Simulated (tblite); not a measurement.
Molecular dynamics, with input and output: C$_{4}$H$_{5}$NO$_{2}$ (part 1 of 2)

- system: C$_{4}$H$_{5}$NO$_{2}$ (cyanomethyl acetate), SMILES CC(=O)OCC#N
- method: GFN2-xTB Langevin dynamics, gas phase (tblite 0.8.0)

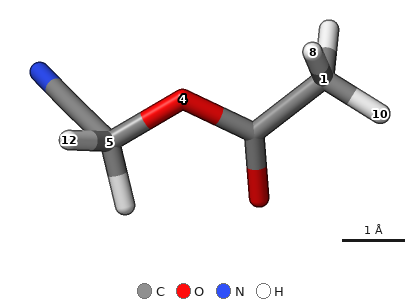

Fig. 1: The input geometry (stick view, seen at a tilt; atoms are numbered from 1 in the order of the input). Bond lengths as drawn: C–C 1.45 to 1.50 Å, C–H 1.09 to 1.10 Å, C–N 1.14 Å and C–O 1.20 to 1.43 Å.

## The input
```
{"job": {"dt": 1.5, "steps": 8000, "equilibration": 400, "friction": 0.005, "h_mass": 4.0, "temperature": 250, "xc": "GFN2-xTB", "basis": "xTB", "kind": "md"}, "charge": 0, "multiplicity": 1}
C     -2.070161     0.186016     0.395524
C     -0.659056    -0.210602     0.716357
O     -0.237980    -0.522420     1.795220
O      0.101767    -0.175126    -0.395199
C      1.486650    -0.478571    -0.247061
C      2.285050     0.730251    -0.286709
N      2.895492     1.694365    -0.319375
H     -2.367924    -0.231007    -0.562082
H     -2.117311     1.271441     0.326879
H     -2.732878    -0.149199     1.187373
H      1.649215    -0.984486     0.716046
H      1.771931    -1.133405    -1.077122
```

The first line tells a small driver script what to run in tblite; the rest is the geometry in Å.

Launched with:
```bash
OMP_NUM_THREADS=1 python <driver script> task.json out
```

## The program's output
```
t/fs     T/K   E - E0/eV
     0.0    421.6    -0.0000
   525.0    353.3     0.2129
  1050.0    254.7     0.2811
  1575.0    197.5     0.3784
  2100.0    334.9     0.3225
  2625.0    160.4     0.3206
  3150.0    176.9     0.2732
  3675.0    281.5     0.4722
  4200.0    247.7     0.3847
  4725.0    223.4     0.3720
  5250.0    271.6     0.3070
  5775.0    221.5     0.2653
  6300.0    213.9     0.2003
  6825.0    261.5     0.3759
  7350.0    296.4     0.1934
  7875.0    337.6     0.2729
  8400.0    318.1     0.4526
  8925.0    192.5     0.1925
  9450.0    251.1     0.1493
  9975.0    218.5     0.3243
 10500.0    280.6     0.3584
 11025.0    276.5     0.3050
 11550.0    262.1     0.2624
 12075.0    237.8     0.4488
 12600.0    368.7     0.3872
```

## Trajectory as extended XYZ (Å, eV, eV/Å), 25 frames, from step=0 to step=8400
```
12
Properties=species:S:1:pos:R:3:forces:R:3 step=0 time_fs=0.0 energy=-602.14537 temperature=421.6
C    -2.0702    0.1860    0.3955    0.0000   0.0000   0.0000
C    -0.6591   -0.2106    0.7164   -0.0020   0.0000  -0.0010
O    -0.2380   -0.5224    1.7952    0.0000   0.0000   0.0030
O     0.1018   -0.1751   -0.3952    0.0010  -0.0020   0.0010
C     1.4866   -0.4786   -0.2471    0.0020   0.0000   0.0000
C     2.2851    0.7303   -0.2867   -0.0030   0.0020   0.0010
N     2.8955    1.6944   -0.3194    0.0010   0.0020  -0.0010
H    -2.3679   -0.2310   -0.5621   -0.0010   0.0040   0.0000
H    -2.1173    1.2714    0.3269    0.0000   0.0000   0.0000
H    -2.7329   -0.1492    1.1874    0.0000  -0.0020  -0.0010
H     1.6492   -0.9845    0.7160    0.0000   0.0000   0.0010
H     1.7719   -1.1334   -1.0771    0.0010  -0.0040  -0.0020
12
Properties=species:S:1:pos:R:3:forces:R:3 step=350 time_fs=525.0 energy=-601.93245 temperature=353.3
C    -2.5626    0.8589    0.9381   -0.1330   0.1620   0.0030
C    -1.1274    0.7668    1.3265   -0.0490  -0.4200  -1.0680
O    -0.7580    0.8719    2.4412    0.7590   0.1850   2.1550
O    -0.2820    0.5603    0.3132   -0.1510  -0.4020  -0.7680
C     1.1081    0.4166    0.5552    0.5310   0.6990  -0.5440
C     1.8252    1.2976   -0.3677    0.8270   1.3590  -0.2350
N     2.4127    2.1025   -0.9523   -0.9140  -1.3590   0.6170
H    -2.7350    0.8235   -0.1339    0.1140   0.4060   0.0670
H    -2.8554    1.7887    1.4499   -0.4720  -0.3270  -0.5710
H    -3.1114    0.0222    1.3683    0.0530   0.0920   0.2010
H     1.4095    0.7196    1.5660   -0.3190   0.0120   0.1630
H     1.4600   -0.5961    0.3744   -0.2470  -0.4080  -0.0210
12
Properties=species:S:1:pos:R:3:forces:R:3 step=700 time_fs=1050.0 energy=-601.86427 temperature=254.7
C    -2.5455    0.5298    1.6167   -1.2760  -0.5920   1.5180
C    -1.1142    0.3443    1.3647    1.5530  -0.2360   0.0680
O    -0.3143   -0.2391    2.0751   -0.8440   0.9250  -1.3170
O    -0.7950    1.0032    0.1915   -0.5710  -0.2950   1.2600
C     0.5726    1.1570   -0.1137   -0.0840  -0.9840   0.6420
C     0.7214    1.7844   -1.3826    0.7370   1.3930  -0.8060
N     0.9687    2.4100   -2.3137   -0.3730  -0.6400   0.4290
H    -2.9020    1.4206    1.1532   -0.2170   0.5490  -0.2870
H    -2.7888    0.5212    2.7033    0.5650   0.3750  -0.4710
H    -3.1601   -0.3027    1.2996    0.1210  -0.3200  -0.6320
H     1.0917    1.6695    0.7143   -0.0400   0.2530  -0.3220
H     0.9977    0.1559   -0.1653    0.4280  -0.4270  -0.0830
12
Properties=species:S:1:pos:R:3:forces:R:3 step=1050 time_fs=1575.0 energy=-601.76695 temperature=197.5
C    -1.5406    0.5311    2.6601    0.3030   0.0320  -0.0280
C    -0.8221    0.3959    1.3011    0.1900  -2.6510   2.0580
O    -0.4816   -0.7022    0.9159   -0.2240   0.6050  -0.4760
O    -0.5173    1.5232    0.7756   -0.2690   1.8410  -0.4770
C     0.2096    1.6382   -0.4510   -0.8270   0.0220  -0.3850
C    -0.1504    2.9559   -0.9717    0.8080  -1.8740   0.6000
N    -0.3683    4.0051   -1.3226   -0.4920   1.6690  -0.6470
H    -0.8902    0.1487    3.4963   -0.7880  -0.0920  -1.0820
H    -2.4934    0.0030    2.5426    0.4310  -0.1820   0.4150
H    -1.7689    1.5502    2.9265    0.0110   0.4480  -0.2380
H     1.2585    1.6438   -0.1536    0.2600  -0.2860  -0.5270
H    -0.1099    0.8534   -1.1999    0.5970   0.4670   0.7880
12
Properties=species:S:1:pos:R:3:forces:R:3 step=1400 time_fs=2100.0 energy=-601.82285 temperature=334.9
C    -1.8194   -0.6680    2.6578    0.9370  -0.6840  -1.0800
C    -0.7464   -0.3932    1.6086    1.1380  -1.4730   0.7260
O     0.1114   -1.1947    1.2826   -1.0200   0.7070  -0.0420
O    -0.7160    0.8762    1.2916   -0.9740   1.2190   0.4490
C     0.3108    1.4167    0.4898    0.6210  -2.5590  -0.5570
C    -0.1923    2.5068   -0.2198   -0.2660   0.5290  -0.0940
N    -0.7161    3.3179   -0.8106   -0.5290   1.2260  -0.8060
H    -2.8180   -0.6054    2.3013   -0.6610   0.3250  -0.4410
H    -1.6542    0.0053    3.4551    0.0010   0.6690   0.7880
H    -1.6412   -1.6792    2.9662    0.0010  -0.5240   0.3800
H     1.1947    1.6207    1.0745    0.4040   0.1570   0.2550
H     0.5344    0.6198   -0.2796    0.3490   0.4080   0.4220
12
Properties=species:S:1:pos:R:3:forces:R:3 step=1750 time_fs=2625.0 energy=-601.82476 temperature=160.4
C    -1.0304   -0.6479    3.4925    1.7760  -0.7830  -1.5130
C     0.0476   -0.4642    2.4023   -0.3040   0.0860  -1.4660
O     0.2705   -1.2430    1.4835   -0.2490   1.0800   1.9210
O     0.6273    0.7920    2.4190   -0.9010  -1.4670   0.4990
C     1.5504    1.0447    1.4007    1.4680   1.3920   0.2120
C     0.9794    1.8224    0.2872   -0.5600   0.0150  -1.2350
N     0.4960    2.2930   -0.6545    0.9090  -0.6420   1.8440
H    -1.5393   -1.5483    3.1515   -0.1550   0.0270   0.5560
H    -1.6604    0.1958    3.4638   -0.6970   0.8590   0.0640
H    -0.5582   -0.7364    4.4596   -0.0530  -0.1660   0.1300
H     2.3968    1.6276    1.9358   -1.0020  -0.5010  -0.9650
H     1.9889    0.1138    1.0030   -0.2310   0.1030  -0.0470
12
Properties=species:S:1:pos:R:3:forces:R:3 step=2100 time_fs=3150.0 energy=-601.87215 temperature=176.9
C     0.1214   -1.1945    4.5617    0.3250  -0.6450  -0.9640
C     0.8951   -1.1248    3.2534    0.4960   0.6900   0.0820
O     0.9926   -1.9850    2.4285   -0.3100  -0.3380  -0.0540
O     1.5939    0.0318    3.1437   -0.4020  -0.0640   0.0520
C     2.4541    0.2507    2.0302   -0.8450   1.0280  -1.2890
C     1.8486    1.2893    1.0863    1.2320  -2.5610   2.4000
N     1.2840    2.0214    0.4409   -0.7030   1.1970  -1.0800
H    -0.1182   -2.2697    4.6002   -0.3160   0.5660   0.4840
H    -0.7644   -0.5527    4.5387    0.2510  -0.2950  -0.0290
H     0.7738   -0.8980    5.3765   -0.0900   0.0050   0.0150
H     3.3265    0.6939    2.5086    0.4120  -0.1420  -0.4270
H     2.6317   -0.6624    1.3967   -0.0510   0.5590   0.8110
12
Properties=species:S:1:pos:R:3:forces:R:3 step=2450 time_fs=3675.0 energy=-601.67312 temperature=281.5
C     0.6595   -1.4327    4.6919   -0.7250   2.5100  -0.8320
C     1.5078   -1.2320    3.4199   -1.6710   0.7330   1.7440
O     2.2973   -1.9919    3.0116    1.9130  -2.7140  -0.7470
O     1.3617   -0.0538    2.8698   -0.5900   2.1650  -0.7850
C     2.0778    0.2164    1.6114   -0.9700   0.6020   1.0250
C     1.1445    0.0904    0.5135   -0.5540   0.3260  -2.2870
N     0.5492    0.0129   -0.4798    0.8960   0.0710   2.1200
H     1.2970   -1.1706    5.5061    0.5220   0.5940   0.6120
H     0.4233   -2.4252    4.8928   -0.5490  -1.7070  -0.3150
H    -0.2809   -0.7685    4.7501    1.5080  -0.9700  -0.3710
H     2.5992    1.2175    1.6484   -0.7640  -0.8640   0.0740
H     2.7825   -0.5768    1.5278    0.9850  -0.7460  -0.2390
12
Properties=species:S:1:pos:R:3:forces:R:3 step=2800 time_fs=4200.0 energy=-601.76063 temperature=247.7
C     1.3878   -1.3957    4.7622    1.3240  -0.7090   0.0440
C     1.6505   -1.0710    3.3208   -0.3040  -0.2740   0.0650
O     1.9977   -1.8377    2.4744    0.5530  -1.2800  -0.0790
O     1.4639    0.1958    2.9937    0.6640   1.7710   0.3080
C     2.2849    0.6426    1.8976   -0.0260  -0.9090  -0.6460
C     1.4814    0.6829    0.6753    0.5230  -0.1960   1.1050
N     0.7372    0.6045   -0.1794   -0.3430   0.1240  -0.6850
H     0.9966   -0.5636    5.3366   -0.0960  -0.1640  -0.1520
H     2.3782   -1.7483    5.2069   -1.1230   0.5800  -0.4810
H     0.7705   -2.2836    4.7317   -0.3860   0.0210   0.4100
H     2.6973    1.6106    2.1472   -0.0360   0.3380   0.1060
H     3.1240   -0.1115    1.7522   -0.7500   0.6990   0.0050
12
Properties=species:S:1:pos:R:3:forces:R:3 step=3150 time_fs=4725.0 energy=-601.77340 temperature=223.4
C     1.2578   -0.7135    4.9192   -0.2190  -0.7450   0.0270
C     1.2208   -0.1909    3.5264   -0.5500   0.6930  -1.0180
O     0.7019   -0.7312    2.5773    0.5310   0.2160   0.7150
O     1.7626    1.0662    3.4177   -0.6400  -0.4580  -0.4260
C     1.7040    1.6890    2.1157    1.0300   2.1330   1.2790
C     0.4532    1.8750    1.4401   -2.0430  -0.3000  -1.1380
N    -0.5206    2.0885    0.8493    1.7210  -0.3600   1.1190
H     1.8799   -0.1722    5.5947    0.8650   0.3060   0.0460
H     1.4861   -1.7849    4.8807    0.1840   0.2850   0.0620
H     0.2851   -0.6474    5.3807   -0.6590   0.0390  -0.2060
H     1.9736    2.8246    2.3502    0.0320  -1.8920  -0.2970
H     2.4812    1.2374    1.4880   -0.2510   0.0830  -0.1630
12
Properties=species:S:1:pos:R:3:forces:R:3 step=3500 time_fs=5250.0 energy=-601.83840 temperature=271.6
C     1.9859   -0.0610    4.3885   -0.7070  -0.4040  -1.7270
C     1.4674    0.5424    3.0686    0.9750   1.2550   1.0180
O     1.6712    0.1142    1.9756   -0.0190  -1.0010  -0.3980
O     0.9384    1.7848    3.2268   -0.2350  -0.4530   0.0870
C     0.4961    2.3972    2.0146    0.1870   0.3330   0.4450
C    -0.9131    2.6304    2.0091   -0.4990  -0.1790   0.1520
N    -2.0498    2.7148    1.9790   -0.2950   0.1840   0.0250
H     2.0103   -1.1291    4.1323    1.0210   0.2100   0.2160
H     1.2200   -0.0399    5.1254   -0.4130   0.7270   0.7910
H     2.9217    0.4368    4.6925   -0.5920  -0.5950  -0.1900
H     1.0195    3.3369    1.8822    0.2670   0.3540   0.0430
H     0.7024    1.7480    1.1762    0.3090  -0.4310  -0.4620
12
Properties=species:S:1:pos:R:3:forces:R:3 step=3850 time_fs=5775.0 energy=-601.88009 temperature=221.5
C     1.7759    0.1671    3.2883   -1.0100   0.0810  -1.2250
C     1.2712    1.2886    2.3424   -0.4530  -0.6590   0.8180
O     1.3087    1.4196    1.1483    0.3720  -0.3780   0.7730
O     0.6335    2.1632    3.1693   -0.1610   0.1500  -0.7610
C     0.0460    3.3032    2.5152    0.7570  -0.6290   0.2140
C    -1.3170    3.5556    2.8195    0.9440  -0.7000  -0.3110
N    -2.4131    3.7646    2.9816   -1.9750   0.4320   0.4400
H     2.1108   -0.7497    2.7933   -0.4470   0.3070  -0.1480
H     0.9789   -0.0150    4.0223    0.2760  -0.0990  -0.3860
H     2.6089    0.5417    3.8062    1.0590   0.6300   0.7190
H     0.5896    4.1607    2.8258    0.7740   1.0670   0.4590
H     0.1956    3.2024    1.4473   -0.1350  -0.2020  -0.5930
12
Properties=species:S:1:pos:R:3:forces:R:3 step=4200 time_fs=6300.0 energy=-601.94502 temperature=213.9
C     1.6337    1.0994    3.8558    1.2360  -0.5240  -0.8720
C     0.9258    1.8363    2.7423    0.4570   0.1200   0.7260
O     1.2116    1.8154    1.5862    0.6020  -0.5700  -0.9470
O    -0.0077    2.6337    3.2022   -1.3450   0.9120   0.7060
C    -0.6390    3.5255    2.2731   -0.4460  -0.2380  -0.0110
C    -2.0549    3.2683    2.0596    0.9450  -0.4020   0.0780
N    -3.1277    2.9916    1.8065   -0.7450  -0.0090  -0.0220
H     2.3152    0.4327    3.2810   -0.1140   0.2770   0.6560
H     1.0062    0.4679    4.4629   -0.3990   0.1580   0.0990
H     2.2436    1.7577    4.5113   -0.6120  -0.2730  -0.5720
H    -0.5677    4.5248    2.6778    0.2800   0.4670   0.1310
H    -0.1509    3.4309    1.2935    0.1420   0.0810   0.0290
12
Properties=species:S:1:pos:R:3:forces:R:3 step=4550 time_fs=6825.0 energy=-601.76942 temperature=261.5
C     1.6412    2.6757    2.5265   -1.0200   0.2190   0.6460
C     0.0781    2.5399    2.3390    2.6740   0.0360   0.3410
O    -0.4258    1.5362    1.9370   -0.5010   0.3600  -0.1910
O    -0.5014    3.6816    2.7199   -0.8430   0.1130  -0.7900
C    -1.8584    3.8614    2.2281    0.6340  -0.1650  -0.3430
C    -2.7474    2.9173    2.8215   -0.9720  -1.7870   0.9630
N    -3.3305    2.0139    3.2375    0.4290   1.2450  -0.3340
H     2.2243    2.3360    1.6860   -0.2930  -0.3020  -0.2610
H     1.9128    2.1068    3.4082   -0.0410  -0.4570  -0.0090
H     1.9610    3.6808    2.7691   -0.3680   0.3930  -0.1950
H    -2.1532    4.8989    2.3506    0.1050   0.1200   0.2640
H    -1.8896    3.5925    1.1588    0.1960   0.2270  -0.0920
```

Cost: the tblite run behind this (12 atoms in its input) took 58 s on one thread of Arm Neoverse N1, with a peak memory of 0.52 GiB. The host was shared with other jobs, which can slow a run.
